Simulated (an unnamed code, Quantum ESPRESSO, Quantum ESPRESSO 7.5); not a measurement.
**W(100), 5 layers, one monolayer of N on hollow sites: vacuum level and surface dipole**

How much energy does it take to lift an electron out of W(100), 5 layers, one monolayer of N on hollow sites, and how far do the settings matter?

Program: Quantum ESPRESSO 7.5. Level of theory: plane-wave DFT, PBE, GBRV ultrasoft pseudopotentials (geometry and cross-check by the unnamed code with PAW datasets; geometry under PBE). Results are calculated unless marked as measured.

## 1. Starting point

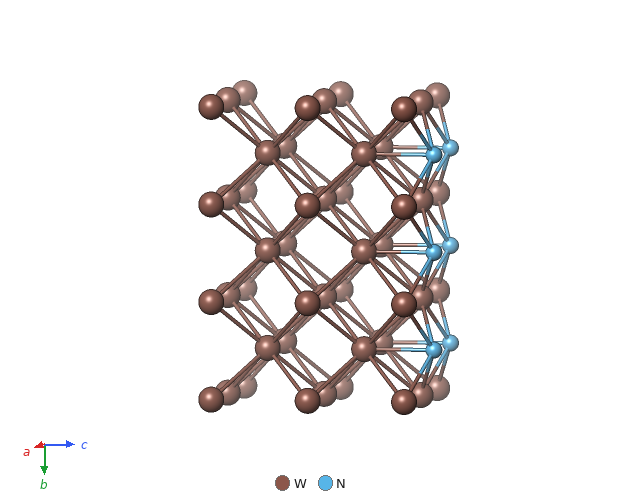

Start, viewed from the side, with the c axis across the page; tungsten brown, nitrogen blue. 2×3×1 cells are drawn. Some periodic images of atoms are drawn too.

The cell holds 6 atoms: 5 W and 1 N. Cell: a = 3.160 Å, b = 3.160 Å, c = 25.320 Å, α = 90.0°, β = 90.0°, γ = 90.0°. It derives from W. Vacuum lies along c.

As a file:

```
W N
1.0
     3.16000    0.00000    0.00000
     0.00000    3.16000    0.00000
     0.00000    0.00000   25.32000
W N
5 1
Cartesian
  0.0000 0.0000 8.3000
  1.5800 1.5800 9.8800
  0.0000 0.0000 11.4600
  1.5800 1.5800 13.0400
  0.0000 0.0000 14.6200
  1.5800 1.5800 15.3271
```

This run has no spin polarisation although its electron count is odd. A spin-polarised state was not tried and may lie lower.

## 2. Geometry from the unnamed code

The geometry comes first, from a plane-wave PAW code, so that the later runs on this slab share one structure.

input.yaml reads:

```yaml
crystal:
  lattice:
    - [3.16, 0.0, 0.0]
    - [0.0, 3.16, 0.0]
    - [0.0, 0.0, 25.32]
  atoms:
    - { symbol: W, position: [0.0, 0.0, 0.3278041074] }
    - { symbol: W, position: [0.5, 0.5, 0.3902053712] }
    - { symbol: W, position: [0.0, 0.0, 0.4526066351] }
    - { symbol: W, position: [0.5, 0.5, 0.5150078989] }
    - { symbol: W, position: [0.0, 0.0, 0.5774091627] }
    - { symbol: "N", position: [0.5, 0.5, 0.6053359708] }
kpoints:
  mp_grid: { grid: [8, 8, 1] }
hamiltonian:
  xc: pbe
scf:
  occupations: { method: fermi_dirac, width: 0.1 }
  convergence: { dr2_threshold: 1.0e-08 }
efield:
  axis: 3
  dipole_correction: true
  ramp_position: 0.97
  ramp_width: 0.04
relax:
  f_tol: 0.01
  constraints: [{ sites: [0, 1, 2] }]
output:
  write_potential: true
  write_density: true
  volumetric_format: npy
```

On the command line:

```sh
$ dft run input.yaml --threads 4 --pin off --max-ram 8192MiB --backend cpu --events-out ev --progress --plain --runs-dir out
```

Numbers of over 12 decimals in the logs are rounded to 6 here.

The log of the run:

```text
Engine: dft, aarch64-unknown-linux-gnu
Pseudopotentials: kind: paw
Pseudopotential: W, paw, valence charge 14, recommended cutoff 420 eV (normal), W.paw
Pseudopotential: N, paw, valence charge 5, recommended cutoff 420 eV (normal), N.paw
Functional definition: PBE
  parameter kappa = 0.804
  parameter beta = 0.066725
  exchange = pbe_x(kappa = kappa, mu = beta*pi^2/3)
  correlation = pbe_c(beta = beta)
Crystal: 6 atoms, lattice volume = 252.835 Å³
Basis set: ecut = 420 eV, 4957 PW (Γ), exchange–correlation on 48×48×360 points (8 copies of the dense FFT grid, shifted against one another)
Bands: 45, of which v1, the nominal top of the filled ones, is band 38 counted from 1 (37 counted from 0)
Symmetry: 8 space group operations
Space group: P4mm (ITA 99), of the structure as read, at distance tolerance 6.3e-5 Å
k-points: 15 of 64
Non-local potential: W, projectors of the file, l = 0: 3, l = 1: 2, l = 2: 2, l = 3: 1
Non-local potential: N, projectors of the file, l = 0: 2, l = 1: 2, l = 2: 1
PAW form: soft (Blöchl's): semilocal exchange-correlation on the pseudo side does not see the compensation charge
PAW one-centre angular grid: W, 590 points (default); XC on 64 Gauss nodes
PAW one-centre angular grid: N, 110 points (default); XC on 64 Gauss nodes
Initial density: superposition of atomic densities (neutral atoms: chi_scale 0, normalization atom), corrected by the library's trained network
Initial wavefunctions: pseudopotential atomic-orbital guess
Functional: x = pbe(κ = 0.804, μ = 0.219515), c = pbe(β = 0.066725)
SCF iter   1: F=—  HF=-52304.338583 eV  |F-HF|=—  |Δ(HF+E_count)|=         —  Δρ=6.21e-3  dr2=3.69e-1  ethr=1.77e-3  p=-0.010 e·Å  D=-7.37e-3 V/Å  ΔV_dip=0.19 eV  dr2_dipole=9.46e-2  V_vac-E_F(+/−)=4.48/4.30 eV  ⟨swp⟩=8.7  Hψ=3313  notcnv=0
efield: sawtooth ramp at fractional position 0.9700 (set: `efield.ramp_position`, or a place that a band, a saddle search or an elastic batch's reference lends), width 0.0400; the density the first Hamiltonian is built on has a dipole p = -0.010 e·Å; the dipole correction subtracts the counter field D = -7.37e-3 V/Å, which shifts the + side's vacuum level by +0.19 eV against the − side's; the planar-averaged density in the ramp window peaks in size at 1.6e-5 e/Å³
preconditioner: auto → LDOS  [metal: Δε(μ)=0.035 eV  Ē_g=5.384 eV  σ=0.100 eV  W_gap=0.09  n_scr=52 (ndim 8)  ℏωp=13.8 eV  f_vac=0.590  D(μ)=3.68/eV (n_scr^D=12)  β→1.0]
SCF iter   2: F=—  HF=-52304.330699 eV  |F-HF|=—  |Δ(HF+E_count)|=   7.88e-3  Δρ=4.06e-3  dr2=2.02e-1  ethr=4.92e-4  p=-0.027 e·Å  D=-1.96e-2 V/Å  ΔV_dip=0.50 eV  dr2_dipole=2.01e-2  V_vac-E_F(+/−)=4.70/4.20 eV  ⟨swp⟩=2.4  Hψ=1108  notcnv=0
SCF iter   3: F=—  HF=-52304.315189 eV  |F-HF|=—  |Δ(HF+E_count)|=   1.55e-2  Δρ=8.21e-4  dr2=4.37e-3  ethr=2.69e-4  p=-0.021 e·Å  D=-1.51e-2 V/Å  ΔV_dip=0.38 eV  dr2_dipole=1.50e-4  V_vac-E_F(+/−)=4.60/4.22 eV  ⟨swp⟩=2.0  Hψ=957  notcnv=0
SCF iter   4: F=—  HF=-52304.315304 eV  |F-HF|=—  |Δ(HF+E_count)|=   1.16e-4  Δρ=2.99e-4  dr2=4.13e-4  ethr=5.82e-6  p=-0.021 e·Å  D=-1.52e-2 V/Å  ΔV_dip=0.38 eV  dr2_dipole=2.19e-5  V_vac-E_F(+/−)=4.59/4.21 eV  ⟨swp⟩=2.6  Hψ=1052  notcnv=0
SCF iter   5: F=—  HF=-52304.315366 eV  |F-HF|=—  |Δ(HF+E_count)|=   6.16e-5  Δρ=1.04e-4  dr2=6.15e-5  ethr=5.51e-7  p=-0.021 e·Å  D=-1.54e-2 V/Å  ΔV_dip=0.39 eV  dr2_dipole=1.09e-5  V_vac-E_F(+/−)=4.59/4.21 eV  ⟨swp⟩=2.3  Hψ=947  notcnv=0
SCF iter   6: F=—  HF=-52304.315398 eV  |F-HF|=—  |Δ(HF+E_count)|=   3.17e-5  Δρ=5.12e-5  dr2=1.40e-5  ethr=8.20e-8  p=-0.021 e·Å  D=-1.52e-2 V/Å  ΔV_dip=0.39 eV  dr2_dipole=7.93e-7  V_vac-E_F(+/−)=4.59/4.20 eV  ⟨swp⟩=2.3  Hψ=1049  notcnv=0
SCF iter   7: F=—  HF=-52304.315396 eV  |F-HF|=—  |Δ(HF+E_count)|=   1.68e-6  Δρ=1.66e-5  dr2=1.75e-6  ethr=1.87e-8  p=-0.021 e·Å  D=-1.52e-2 V/Å  ΔV_dip=0.39 eV  dr2_dipole=3.41e-8  V_vac-E_F(+/−)=4.59/4.20 eV  ⟨swp⟩=2.4  Hψ=939  notcnv=0
SCF iter   8: F=—  HF=-52304.315488 eV  |F-HF|=—  |Δ(HF+E_count)|=   9.17e-5  Δρ=4.47e-6  dr2=4.43e-8  ethr=2.33e-9  p=-0.021 e·Å  D=-1.52e-2 V/Å  ΔV_dip=0.39 eV  dr2_dipole=1.65e-9  V_vac-E_F(+/−)=4.59/4.20 eV  ⟨swp⟩=2.7  Hψ=976  notcnv=0
SCF iter   9: F=—  HF=-52304.315488 eV  |F-HF|=—  |Δ(HF+E_count)|=   1.21e-7  Δρ=1.67e-6  dr2=1.10e-8  ethr=1.33e-11  p=-0.021 e·Å  D=-1.52e-2 V/Å  ΔV_dip=0.38 eV  dr2_dipole=7.08e-10  V_vac-E_F(+/−)=4.59/4.20 eV  ⟨swp⟩=12.3  Hψ=5651  notcnv=0
SCF iter  10: F=-52304.315488 eV  HF=-52304.315488 eV  |F-HF|=1.31e-9  |Δ(HF+E_count)|=   2.41e-8  Δρ=4.07e-7  dr2=1.56e-9  ethr=1.33e-11  p=-0.021 e·Å  D=-1.52e-2 V/Å  ΔV_dip=0.38 eV  dr2_dipole=1.42e-11  V_vac-E_F(+/−)=4.59/4.20 eV  ⟨swp⟩=11.1  Hψ=4888  notcnv=0
SCF 1 converged in 10 iterations: F = -52304.315488 eV  dr2 = 1.56e-9
  greatest PAW one-centre occupation: 1.000 electrons in one spin orbital (limit 2), on the W atom at site 0 (counted from 0), in its partial waves of l = 0
relax step   1: F+E_penalty+E_count = -52304.31548793 eV  Δ(F+E_penalty+E_count) = +0.000e0 eV  max|allowed force component| = 2.357e0 eV/Å  Δτ_max = 0.0000 Å  (10 SCF iters, accepted)
Initial density: handed on by an earlier stage of this run
Initial wavefunctions: those handed on with the density
iter 1 solved again at ethr=2.37e-3 eV; its pass at ethr=3.10e-3 eV (dr2=1.77e0 eV) is discarded
SCF iter   1: F=—  HF=-52304.690805 eV  |F-HF|=—  |Δ(HF+E_count)|=         —  Δρ=1.22e-2  dr2=1.76e0  ethr=2.37e-3  p=-0.021 e·Å  D=-1.52e-2 V/Å  ΔV_dip=0.38 eV  dr2_dipole=7.14e-1  V_vac-E_F(+/−)=4.54/4.16 eV  ⟨swp⟩=1.1  Hψ=2800  notcnv=0
efield: sawtooth ramp at fractional position 0.9700 (set: `efield.ramp_position`, or a place that a band, a saddle search or an elastic batch's reference lends), width 0.0400; the density the first Hamiltonian is built on has a dipole p = -0.021 e·Å; the dipole correction subtracts the counter field D = -1.52e-2 V/Å, which shifts the + side's vacuum level by +0.38 eV against the − side's; the planar-averaged density in the ramp window peaks in size at 1.9e-6 e/Å³
preconditioner: auto → LDOS  [metal: Δε(μ)=0.025 eV  Ē_g=5.437 eV  σ=0.100 eV  W_gap=0.06  n_scr=52 (ndim 8)  ℏωp=13.8 eV  f_vac=0.585  D(μ)=4.58/eV (n_scr^D=14)  β→1.0]
SCF iter   2: F=—  HF=-52304.631788 eV  |F-HF|=—  |Δ(HF+E_count)|=   5.90e-2  Δρ=8.25e-3  dr2=3.57e-1  ethr=2.34e-3  p=0.013 e·Å  D=8.98e-3 V/Å  ΔV_dip=-0.23 eV  dr2_dipole=3.74e-2  V_vac-E_F(+/−)=3.99/4.22 eV  ⟨swp⟩=2.1  Hψ=1051  notcnv=0
[...]
SCF iter   6: F=—  HF=-52304.619755 eV  |F-HF|=—  |Δ(HF+E_count)|=   1.13e-5  Δρ=5.07e-5  dr2=3.30e-5  ethr=2.10e-7  p=0.040 e·Å  D=2.87e-2 V/Å  ΔV_dip=-0.73 eV  dr2_dipole=4.91e-6  V_vac-E_F(+/−)=3.47/4.20 eV  ⟨swp⟩=2.3  Hψ=948  notcnv=0
SCF iter   7: F=—  HF=-52304.619743 eV  |F-HF|=—  |Δ(HF+E_count)|=   1.25e-5  Δρ=1.90e-5  dr2=5.12e-6  ethr=4.40e-8  p=0.041 e·Å  D=2.91e-2 V/Å  ΔV_dip=-0.74 eV  dr2_dipole=1.51e-6  V_vac-E_F(+/−)=3.46/4.20 eV  ⟨swp⟩=2.1  Hψ=871  notcnv=0
SCF iter   8: F=—  HF=-52304.619828 eV  |F-HF|=—  |Δ(HF+E_count)|=   8.55e-5  Δρ=4.83e-6  dr2=1.32e-7  ethr=6.82e-9  p=0.041 e·Å  D=2.91e-2 V/Å  ΔV_dip=-0.74 eV  dr2_dipole=1.87e-8  V_vac-E_F(+/−)=3.46/4.19 eV  ⟨swp⟩=2.1  Hψ=931  notcnv=0
SCF iter   9: F=—  HF=-52304.619828 eV  |F-HF|=—  |Δ(HF+E_count)|=   3.84e-8  Δρ=1.79e-6  dr2=1.42e-8  ethr=1.75e-10  p=0.041 e·Å  D=2.91e-2 V/Å  ΔV_dip=-0.74 eV  dr2_dipole=2.47e-9  V_vac-E_F(+/−)=3.46/4.19 eV  ⟨swp⟩=3.0  Hψ=1425  notcnv=0
SCF iter  10: F=-52304.619828 eV  HF=-52304.619828 eV  |F-HF|=2.84e-9  |Δ(HF+E_count)|=   1.31e-8  Δρ=4.88e-7  dr2=1.32e-9  ethr=1.33e-11  p=0.041 e·Å  D=2.91e-2 V/Å  ΔV_dip=-0.74 eV  dr2_dipole=4.13e-10  V_vac-E_F(+/−)=3.46/4.19 eV  ⟨swp⟩=10.7  Hψ=4968  notcnv=0
SCF 3 converged in 10 iterations: F = -52304.619828 eV  dr2 = 1.32e-9
relax step   3: F+E_penalty+E_count = -52304.61982825 eV  Δ(F+E_penalty+E_count) = -2.860e-2 eV  max|allowed force component| = 8.313e-1 eV/Å  Δτ_max = 0.1248 Å  (10 SCF iters, accepted)
[...]
relax step   4: F+E_penalty+E_count = -52304.64517255 eV  Δ(F+E_penalty+E_count) = -2.534e-2 eV  max|allowed force component| = 7.656e-2 eV/Å  Δτ_max = 0.0655 Å  (9 SCF iters, accepted)
SCF iter   1: F=—  HF=-52304.645294 eV  |F-HF|=—  |Δ(HF+E_count)|=         —  Δρ=3.00e-4  dr2=1.46e-3  ethr=4.48e-6  p=0.037 e·Å  D=2.63e-2 V/Å  ΔV_dip=-0.67 eV  dr2_dipole=4.22e-4  V_vac-E_F(+/−)=3.53/4.20 eV  ⟨swp⟩=2.0  Hψ=1181  notcnv=0
efield: sawtooth ramp at fractional position 0.9700 (set: `efield.ramp_position`, or a place that a band, a saddle search or an elastic batch's reference lends), width 0.0400; the density the first Hamiltonian is built on has a dipole p = 0.037 e·Å; the dipole correction subtracts the counter field D = 2.63e-2 V/Å, which shifts the + side's vacuum level by -0.67 eV against the − side's; the planar-averaged density in the ramp window peaks in size at 1.6e-6 e/Å³
preconditioner: auto → LDOS  [metal: Δε(μ)=0.012 eV  Ē_g=5.455 eV  σ=0.100 eV  W_gap=0.03  n_scr=52 (ndim 8)  ℏωp=13.8 eV  f_vac=0.587  D(μ)=5.36/eV (n_scr^D=14)  β→1.0]
SCF iter   2: F=—  HF=-52304.645245 eV  |F-HF|=—  |Δ(HF+E_count)|=   4.88e-5  Δρ=1.14e-4  dr2=9.87e-5  ethr=1.95e-6  p=0.037 e·Å  D=2.62e-2 V/Å  ΔV_dip=-0.66 eV  dr2_dipole=1.13e-5  V_vac-E_F(+/−)=3.54/4.20 eV  ⟨swp⟩=1.7  Hψ=860  notcnv=0
SCF iter   3: F=—  HF=-52304.645234 eV  |F-HF|=—  |Δ(HF+E_count)|=   1.05e-5  Δρ=4.29e-5  dr2=2.39e-5  ethr=1.32e-7  p=0.037 e·Å  D=2.62e-2 V/Å  ΔV_dip=-0.66 eV  dr2_dipole=1.81e-6  V_vac-E_F(+/−)=3.54/4.20 eV  ⟨swp⟩=3.0  Hψ=1240  notcnv=0
SCF iter   4: F=—  HF=-52304.645227 eV  |F-HF|=—  |Δ(HF+E_count)|=   7.55e-6  Δρ=1.25e-5  dr2=1.37e-6  ethr=3.19e-8  p=0.036 e·Å  D=2.61e-2 V/Å  ΔV_dip=-0.66 eV  dr2_dipole=2.64e-8  V_vac-E_F(+/−)=3.54/4.20 eV  ⟨swp⟩=2.1  Hψ=931  notcnv=0
SCF iter   5: F=—  HF=-52304.645313 eV  |F-HF|=—  |Δ(HF+E_count)|=   8.65e-5  Δρ=7.07e-6  dr2=5.41e-7  ethr=1.82e-9  p=0.036 e·Å  D=2.61e-2 V/Å  ΔV_dip=-0.66 eV  dr2_dipole=3.67e-8  V_vac-E_F(+/−)=3.54/4.20 eV  ⟨swp⟩=2.5  Hψ=974  notcnv=0
SCF iter   6: F=—  HF=-52304.645313 eV  |F-HF|=—  |Δ(HF+E_count)|=   3.27e-8  Δρ=2.48e-6  dr2=2.88e-8  ethr=7.21e-10  p=0.036 e·Å  D=2.60e-2 V/Å  ΔV_dip=-0.66 eV  dr2_dipole=1.70e-9  V_vac-E_F(+/−)=3.54/4.20 eV  ⟨swp⟩=2.3  Hψ=902  notcnv=0
SCF iter   7: F=-52304.645313 eV  HF=-52304.645313 eV  |F-HF|=7.15e-9  |Δ(HF+E_count)|=   9.87e-9  Δρ=8.07e-7  dr2=2.34e-9  ethr=1.33e-11  p=0.036 e·Å  D=2.60e-2 V/Å  ΔV_dip=-0.66 eV  dr2_dipole=1.28e-10  V_vac-E_F(+/−)=3.54/4.20 eV  ⟨swp⟩=11.7  Hψ=5349  notcnv=0
SCF 5 converged in 7 iterations: F = -52304.645313 eV  dr2 = 2.34e-9
relax step   5: F+E_penalty+E_count = -52304.64531344 eV  Δ(F+E_penalty+E_count) = -1.409e-4 eV  max|allowed force component| = 4.046e-3 eV/Å  Δτ_max = 0.0038 Å  (7 SCF iters, accepted)
NSCF: frozen V_eff on 15 k-points
the band table was solved once a step of the walk had ended and its energy, with any forces and stress, was formed, with the checks that follow a solve (3208 applications of the Hamiltonian). They found nothing against the state; the energy, forces and stress were not computed again (output.eigenvalues in the input reference)
WARN: The output density's exchange-correlation potential varies sharply where the density is thin. Do not read a vacuum level from v_tot or v_xc, or from such a field of the output density. On a cell that repeats whose density bears no net charge and no dipole along the vacuum's axis use v_es (v_loc + v_h of the components); under efield.dipole_correction with no amplitude use v_es + v_field, which holds any externa [...]
SCF converged after 7 iterations
Free energy (F): -52304.645313 eV
Harris-Foulkes:  -52304.645313 eV  (|F-HF|=7.15e-9)
Internal energy: -52304.469859 eV  (E = F + TS)
E sigma→0 (E₀):  -52304.557586 eV
Entropy (-TS):   -0.175455 eV (-29.242 meV/atom)
Fermi energy:    4.962336 eV
Dipole field:    D = 0.026004 V/Å  (p = 0.036335 e·Å, saw-weighted, corrected)
Work function:   Φ+ = 3.5414 eV   Φ− = 4.1998 eV
Levels:          The Fermi level and band energies are counted from a zero that moves with the ramp; work functions are not
--- Per-component energies (eV) ---
  E_band       = -1667.802933
  E_kinetic    = 2366.981987
  E_local      = -99258.050992  (includes V_loc(G=0)·N_el)
  E_nonlocal   = 50.820565
  E_hartree    = 48537.573796
  E_xc         = -1387.412458
  E_vxc        = -1260.589862  (∫ρ·V_xc dr)
  E_paw        = -42939.187033  (= ΣΔE_a)
  E_vpaw       = -643.413749  (= ΣTr[D̂ρ^β])
  E_aug_tail   = -0.000219  (compensation charges beyond the density's cutoff)
  E_efield     = 0.000472  (sawtooth field / dipole correction)
  E_vefield    = 1.298047  (∫n·V_field dr)
  E_ewald      = 40324.804021
  E_smearing   = -0.175455  (= −TS)
  E_closure    = -0.000000  (closes the sum)
  Σ components = -52304.645313   (vs F -52304.645313, Δ=0.00e0)
--- Forces (eV/Å), atoms counted from 1 ---
  atom   1  W      0.00000000     0.00000000     1.34912220
  atom   2  W     -0.00000000    -0.00000000    -1.66604028
  atom   3  W      0.00000000     0.00000000     0.31631436
  atom   4  W      0.00000000     0.00000000     0.00179504
  atom   5  W     -0.00000000     0.00000000    -0.00404646
  atom   6  N      0.00000000    -0.00000000     0.00281430
  max |Σ_I F_I| component: 4.08e-5 eV/Å
--- Band table (eV; the first three rows and the last of 15) ---
  k-point 0: bands = [... 34 lower, 4.0365, 4.0400, 4.0948, 4.6759, 4.8259, 4.9521, 4.9521, 5.0930, ... 3 higher]
  k-point 1: bands = [... 34 lower, 3.6496, 4.1381, 4.3365, 4.7871, 4.8719, 5.0206, 5.4505, 5.5327, ... 3 higher]
  k-point 2: bands = [... 34 lower, 3.8300, 3.9549, 4.1522, 4.7375, 4.9844, 5.3847, 5.6972, 5.9725, ... 3 higher]
  k-point 14: bands = [... 34 lower, 4.1063, 4.1063, 5.8273, 6.7877, 6.9157, 7.0476, 7.0891, 7.0891, ... 3 higher]
--- Relaxed structure (5 steps of the walk, 5 accepted, 0 SCFs on fresh bases) ---
  F+E_penalty+E_count = -52304.64531344 eV   max|allowed force component| = 4.046e-3 eV/Å
  atoms:
    - { symbol: W, position: [0.0, 0.0, 0.327804] }
    - { symbol: W, position: [0.500000, 0.500000, 0.390205] }
    - { symbol: W, position: [0.0, 0.0, 0.452607] }
    - { symbol: W, position: [0.500000, 0.500000, 0.515182] }
    - { symbol: W, position: [1.1418850030459796e-17, 0, 0.584744] }
    - { symbol: N, position: [0.500000, 0.500000, 0.598483] }
```

Wall time 22 s (4 threads of Arm Neoverse V1, shared host); peak memory 0.62 GiB; 84 s of CPU time.

Step by step:

```
step  energy less that of the first step (eV)  largest force component (eV/Å)
   1                                   0.0000                          2.3572
   2                                  -0.2757                          1.3532
   3                                  -0.3043                          0.8313
   4                                  -0.3297                          0.0766
   5                                  -0.3298                          0.0040
```

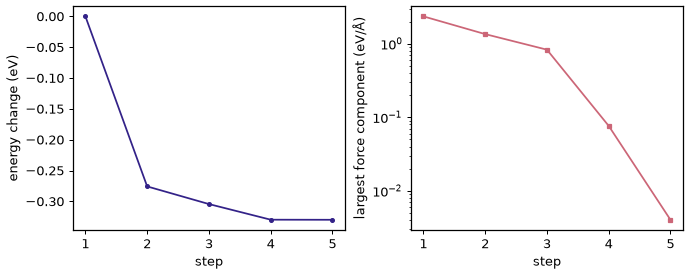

Energy and largest force along the relaxation.

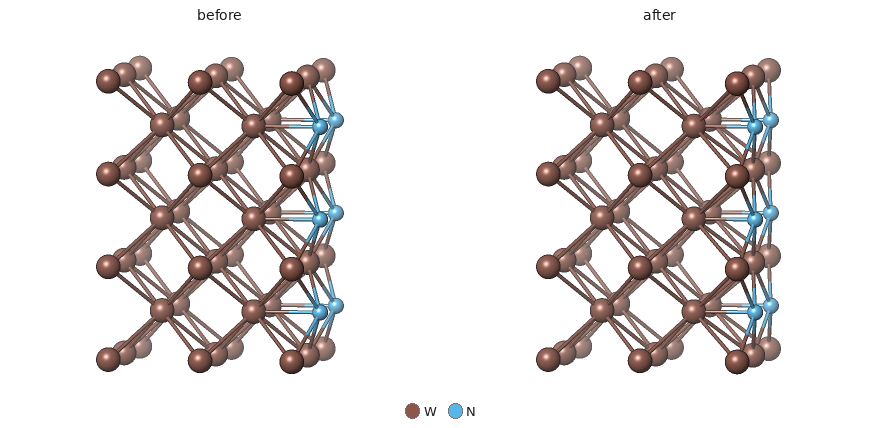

Before and after, at one scale.

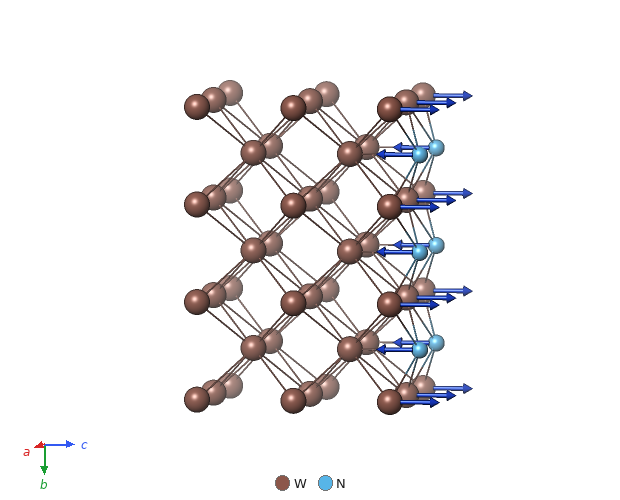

Displacements in the relaxation, exaggerated; the longest in the cell stands for 0.19 Å. 2×3×1 cells are drawn. Some periodic images of atoms are drawn too.

The atoms that moved most (Å):

```
atom     dx     dy      dz  length
  W5  0.000  0.000   0.186   0.186
  N6  0.000  0.000  -0.174   0.174
```

The relaxed structure:

```cif
data_structure
_symmetry_space_group_name_H-M 'P 1'
_symmetry_Int_Tables_number 1
_cell_length_a 3.1600
_cell_length_b 3.1600
_cell_length_c 25.3200
_cell_angle_alpha 90.000
_cell_angle_beta 90.000
_cell_angle_gamma 90.000
_cell_volume 252.84
loop_
_atom_site_label
_atom_site_type_symbol
_atom_site_fract_x
_atom_site_fract_y
_atom_site_fract_z
_atom_site_occupancy
W1 W 0.00000 0.00000 0.32780 1
W2 W 0.50000 0.50000 0.39021 1
W3 W 0.00000 0.00000 0.45261 1
W4 W 0.50000 0.50000 0.51518 1
W5 W 0.00000 0.00000 0.58474 1
N6 N 0.50000 0.50000 0.59848 1
```

The relaxation lowers the energy by 55 meV an atom. Held were the atoms numbered 1, 2 and 3; the forces quoted are those on the free ones.

Read from the output:

```
free energy                     : -52304.6453 eV
energy at zero smearing         : -52304.5576 eV
smearing term TS                : 0.1755 eV
Fermi energy                    : 4.962 eV
symmetry operations             : 8
work function of the upper face : 3.541 eV
work function of the lower face : 4.200 eV
dipole along the normal         : 0.03633 e·Å
```

(Part 1 of 6 ends here.)

[Logs are printed without paths, hosts, clocks, repeated set-up lines and the standing remarks that a program may print on its own settings, such as how far it seeks lower states.]

[Hosts, paths, dates, database ids (printed as entryN), source tags and the programs' standing remarks are cut or masked in the printed files.]

[Maps of the electrostatic potential energy from the unnamed code leave out the sawtooth potential of an applied field or a dipole correction, so their vacuum need not be flat; planar profiles and work functions include it.]
